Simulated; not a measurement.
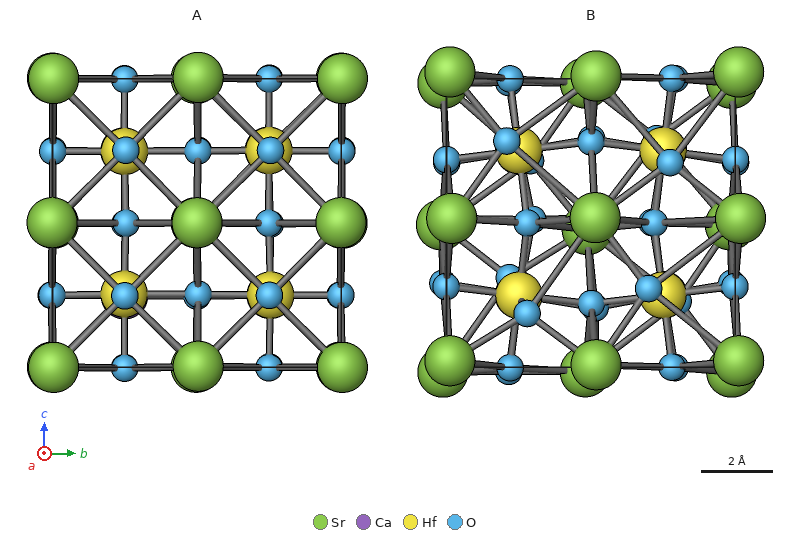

Two geometries of a defect cell of composition Sr$_{8}$CaHf$_{7}$O$_{24}$, drawn at one scale. One is the start of a relaxation, the other its converged end. A ball-and-stick model of the cell of the calculation, seen along the a axis.

Theory: DFT, PBEsol, PAW, plane waves. Settings: plane-wave cutoff 420 eV; k-point mesh 1 × 1 × 1; mesh shifted by (0.25, 0.25, 0.25); collinear spin; atoms relaxed in a fixed cell; force threshold 0.03 eV/Å; at most 80 steps.

> Which of the two is the end point?

Structure B is the relaxed one. The largest moves, 0.57 Å, are those of O atoms. Largest moves by element: O 0.57 Å, Sr 0.22 Å, Hf 0.06 Å, Ca 0.02 Å. The cell stays as it was. Among the contacts that change: O–Sr 2.894 → 3.556 Å, O–Sr 2.913 → 3.563 Å, O–Sr 2.925 → 3.572 Å, O–Sr 2.863 → 3.461 Å. Among the angles between lasting bonds that change: Ca–O–Hf 179.7° → 149.1°, Ca–O–Hf 177.9° → 148.8°, Ca–O–Hf 178.6° → 150.2°. Over 12 geometry steps the energy falls by 3.309 eV per cell of the calculation. Largest force component: 3 eV/Å at the start, 0.02 eV/Å at the end.

Limits of the set-up: the periodic images lie only 8.2 Å apart, so the values are limited by the cell's size.

The PBEsol relaxation behind this (40 atoms in its input) took 14 s of wall time on one NVIDIA GB200 GPU, with 8 threads of Arm Neoverse V2. The command was `dft run in.yaml --threads 8 --pin off --max-ram 118750MiB --runs-dir r --events-out ev --progress --plain --backend cuda --devices 0, --max-vram 170GiB`. The host was shared with other jobs. The program was a development build.
